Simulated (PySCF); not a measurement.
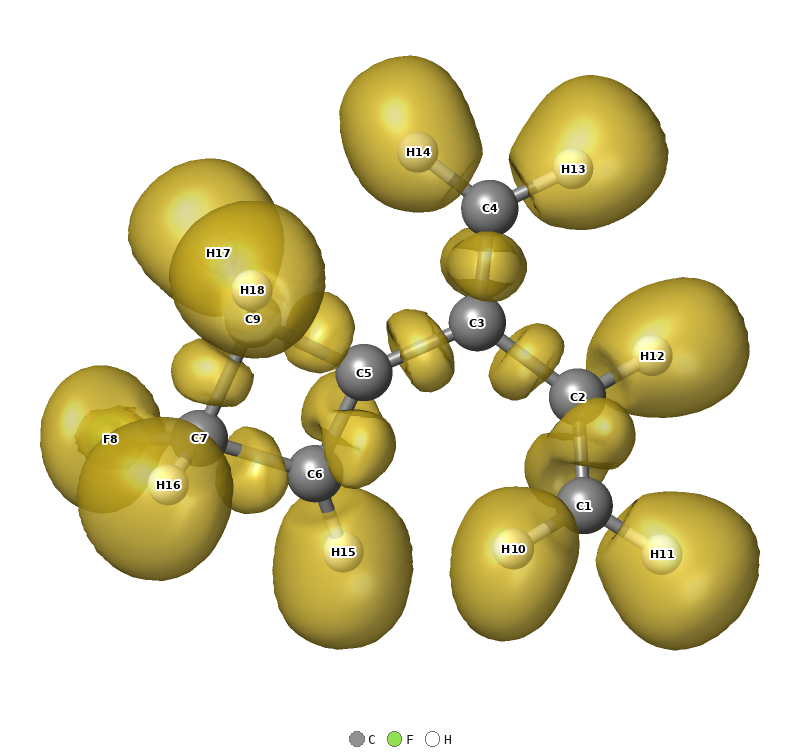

C8H9F (SMILES C=CC(=C)C1=C[C@H](F)C1). Isosurface of the ELF at 0.75 (yellow), seen at a tilt. Only the valence region is drawn (cores and ρ < 0.01 e/Å³ removed).

Geometry: GFN2-xTB.

These are results of PBE0/pcSseg-1, SCF density, gas phase, non-relativistic (PySCF), not measurements.

```xyz
18

C     2.5835   -0.4083   -0.0888
C     1.9147    0.5265   -0.7493
C     0.5102    0.8770   -0.5371
C     0.0589    2.0959   -0.8654
C    -0.4014   -0.0988    0.0251
C    -0.4242   -1.4328    0.1772
C    -1.7478   -1.4264    0.8871
F    -2.7687   -2.1224    0.2820
C    -1.7701    0.1018    0.6425
H     2.1230   -1.0069    0.6775
H     3.6270   -0.5926   -0.2797
H     2.4288    1.1372   -1.4806
H     0.7052    2.8368   -1.3038
H    -0.9645    2.3842   -0.7014
H     0.2169   -2.2452   -0.1055
H    -1.7383   -1.7433    1.9351
H    -2.5460    0.3977   -0.0600
H    -1.8160    0.7257    1.5333
```

Describe the localisation domains.

Answer. The ELF exceeds this value in eight regions between bonded C–C atoms (shared pairs), nine regions around hydrogen nuclei and one region on F in which the atom's valence shell and bonds are merged.

Values along some short contacts:
C–C (1.33 Å): the ELF peaks at about 0.95 between the atoms: a multiple bond. C–F (1.38 Å): the ELF peaks at about 0.85 between the atoms, as expected for a shared but strongly polarised pair.

The PBE0/pcSseg-1 NMR shielding run behind this (18 atoms in its input) took 1.8 min (wall time) on one thread of Intel Xeon at 2.5 GHz, with a peak memory of 0.87 GiB. The host was shared with other jobs, which can slow a run.
